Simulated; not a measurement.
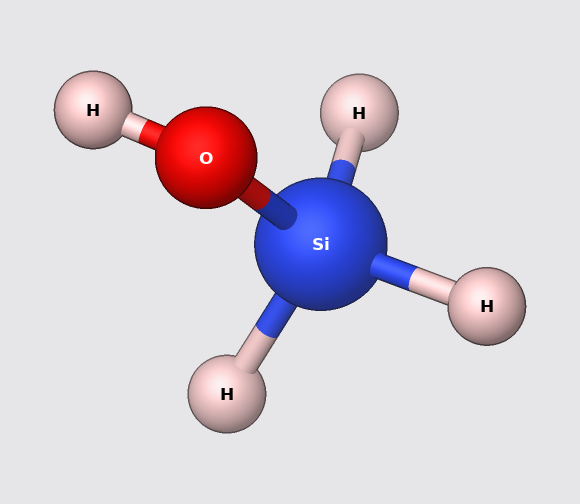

Figure made from data computed with an electronic-structure code.

Rendered structure (ball-and-stick style).

Identify the structure.

The molecule is H4OSi. This geometry has Cs symmetry. Coordination: 1 Si tetrahedral; 1 O bent.

Timing: the PBE0-D4/def2-TZVP relaxation behind this (6 atoms in its input) took 4.4 s (wall time) on 4 threads of Intel Xeon at 2.5 GHz. The host was shared, so the time is rough. The program was a development build.
